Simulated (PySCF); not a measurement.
# Excited-state calculation, with input and output: C$_{7}$H$_{8}$O$_{2}$PRu (charge +1)

The run: excited-state calculation of C$_{7}$H$_{8}$O$_{2}$PRu, charge +1. Method and program: TDDFT CAM-B3LYP/def2-SVPD, vertical, gas phase, core orbitals frozen in the response (PySCF 2.14.0).

The geometry comes from this level: PBE0-D3(BJ)/def2-SVP. It belongs to a series of runs on one base structure; here: one ligand: CO to PH3.

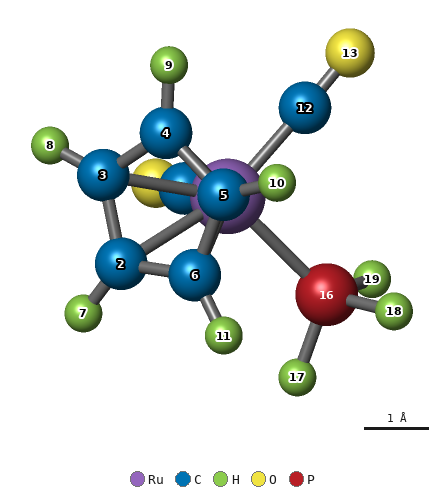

The structure (ball-and-stick view, seen at a tilt; atoms are numbered from 1 in the order of the input). Sticks mark near contacts.

### The input
```
{"job": {"kind": "uv", "xc": "CAM-B3LYP", "basis": "def2-SVPD", "ip": false, "nstates": 10}, "charge": 1, "multiplicity": 1}
Ru     0.131567     0.282597    -0.350357
C     -1.107321     0.320969     1.510260
C     -0.091996     1.332024     1.599349
C      1.175359     0.690849     1.572642
C      0.958992    -0.724353     1.466171
C     -0.448957    -0.940667     1.445293
H     -2.183572     0.484271     1.547343
H     -0.263216     2.404464     1.691893
H      2.143183     1.187423     1.641937
H      1.728886    -1.494837     1.464522
H     -0.942358    -1.912349     1.398702
C      1.700701     0.419697    -1.397105
O      2.671092     0.511759    -1.982667
C     -0.719096     1.648943    -1.342243
O     -1.238900     2.498179    -1.891487
P     -0.713959    -1.333758    -1.777589
H     -2.085357    -1.656897    -1.638589
H     -0.132928    -2.622536    -1.701786
H     -0.644859    -1.102318    -3.171699
```

The first line tells a small driver script what to run in PySCF; the rest is the geometry in Å.

Run on 1 CPU thread, shared host.

Launch command:
```bash
OMP_NUM_THREADS=1 python <driver script> task.json out
```

### Log
```
coarse grid: 80896 points
cycle   1  E = -856.6241690460  dE = -6.799e+00  |g| = 1.920e+00  |ddm| = 1.314e+01
cycle   2  E = -851.5685779530  dE =  5.056e+00  |g| = 4.527e+00  |ddm| = 1.060e+01
cycle   3  E = -857.3331175855  dE = -5.765e+00  |g| = 8.261e-01  |ddm| = 9.014e+00
cycle   4  E = -857.4321756083  dE = -9.906e-02  |g| = 4.537e-01  |ddm| = 1.491e+00
cycle   5  E = -857.4667881228  dE = -3.461e-02  |g| = 1.023e-01  |ddm| = 6.517e-01
cycle   6  E = -857.4690590627  dE = -2.271e-03  |g| = 3.283e-02  |ddm| = 3.903e-01
cycle   7  E = -857.4692766441  dE = -2.176e-04  |g| = 1.021e-02  |ddm| = 1.257e-01
cycle   8  E = -857.4693068619  dE = -3.022e-05  |g| = 2.667e-03  |ddm| = 3.267e-02
cycle   9  E = -857.4693102580  dE = -3.396e-06  |g| = 9.123e-04  |ddm| = 1.541e-02
final grid: 170000 points
cycle  10  E = -857.4693117204  dE = -1.527e-07  |g| = 1.142e-03  |ddm| = 1.929e-02
cycle  11  E = -857.4693108136  dE =  9.068e-07  |g| = 2.463e-03  |ddm| = 9.450e-03
cycle  12  E = -857.4693119595  dE = -1.146e-06  |g| = 5.404e-04  |ddm| = 5.110e-03
cycle  13  E = -857.4693120169  dE = -5.741e-08  |g| = 7.691e-05  |ddm| = 1.676e-03
cycle  14  E = -857.4693120193  dE = -2.336e-09  |g| = 4.134e-05  |ddm| = 4.199e-04
cycle  15  E = -857.4693120202  dE = -9.600e-10  |g| = 1.921e-05  |ddm| = 2.310e-04
```

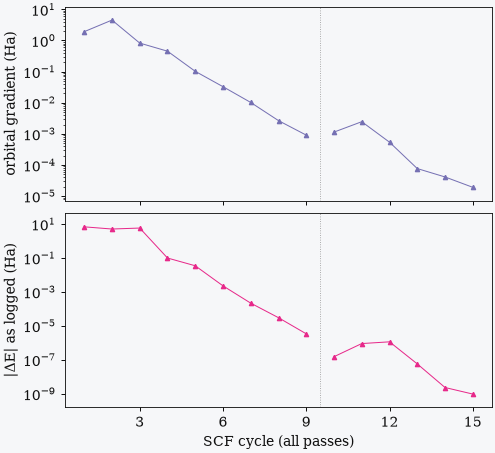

Convergence of the self-consistent field: orbital gradient and size of the energy change against the SCF cycle. The dotted line marks the change from a coarse to the final integration grid. The first 9 cycles use a coarse grid, the final grid takes over at cycle 10, and the field converges after 15 cycles in all.

```
converged SCF energy = -857.4693120202

Static polarisability (au): isotropic 127.984, principal 120.019 120.286 143.648

Singlet excitations
state   eV       nm        f      main configurations
  1   4.3360    285.9   0.00004   H->L 0.85
  2   4.5899    270.1   0.01378   H-1->L 0.64, H-2->L 0.20
  3   4.9756    249.2   0.03709   H->L+1 0.48, H-2->L 0.16, H-1->L 0.11
  4   5.0458    245.7   0.00048   H-1->L+1 0.81
  5   5.1229    242.0   0.00087   H-2->L 0.58, H->L+1 0.26, H-1->L 0.09
  6   5.4361    228.1   0.00005   H-2->L+1 0.79, H-2->L+5 0.10
  7   5.8249    212.9   0.00263   H-1->L+2 0.33, H-1->L+4 0.32
  8   5.8483    212.0   0.00123   H->L+4 0.26, H->L+2 0.23, H-1->L+5 0.18
  9   5.9970    206.7   0.00536   H->L+2 0.40, H-3->L 0.21, H->L+4 0.19
 10   6.0735    204.1   0.00056   H-3->L 0.60, H->L+2 0.12

Triplet excitations (Tamm-Dancoff, eV): 3.9756 4.1298 4.3858 4.5627
```

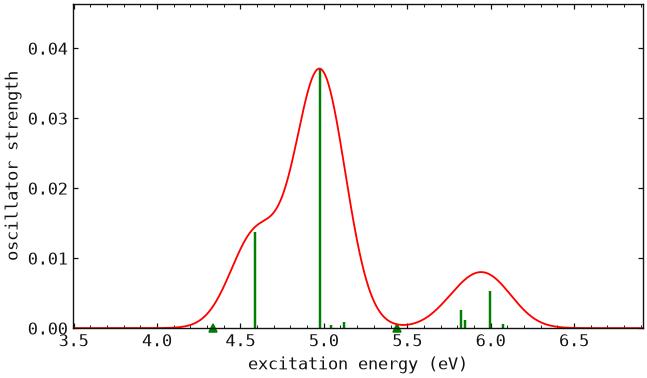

Computed excitations as sticks (degenerate states added up, dark ones marked on the axis), with a Gaussian envelope of 0.35 eV full width at half maximum, scaled to the tallest. Of the 10 states the lowest lies at 4.34 eV (f = 0.000); the strongest line is at 4.98 eV, or 249 nm (f = 0.037).

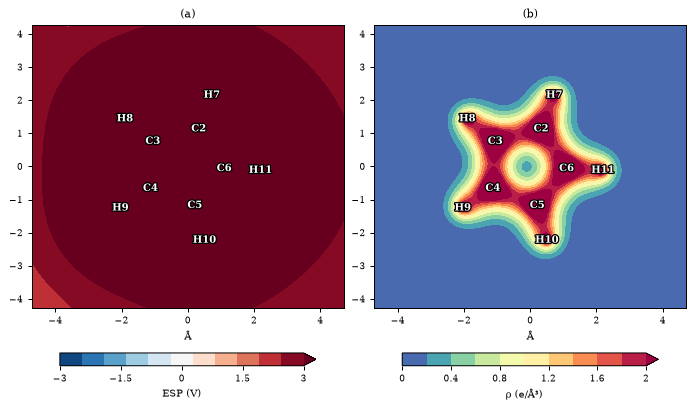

(a) electrostatic potential; (b) electron density on the plane of atoms C3, C2 and C6. Atoms in the plane: C and H. C–H (1.09 Å): ρ at the midpoint is about 2 e/Å³. The potential has no marked negative region in this plane.

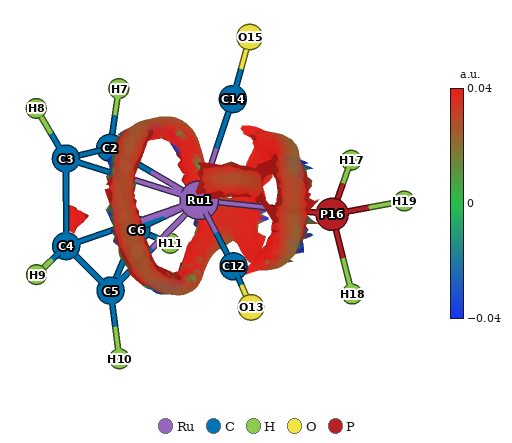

Non-covalent interaction (NCI) plot: the surface where the reduced density gradient is 0.6, for densities under 0.05 a.u., coloured by sign(λ₂)ρ; seen from the side. Broad surface: van der Waals contact with attractive (blue) spots; inside the ring or cage of C2, C3, C4, C5 and C6: steric crowding (red).

### Results in brief

- outcome: converged
- total energy: −857.469312 hartree
- HOMO: −12.98 eV
- LUMO: −4.38 eV
- mean polarisability: 127.98 a.u.
- lowest singlet excitation: 4.34 eV
- wall time: 6.1 min
- peak memory: 1.9 GiB

### Remarks

Spin–orbit coupling is left out, which matters for the heavy atoms.

Hardware used: one thread of Arm Neoverse N1. The machine was shared with other jobs.
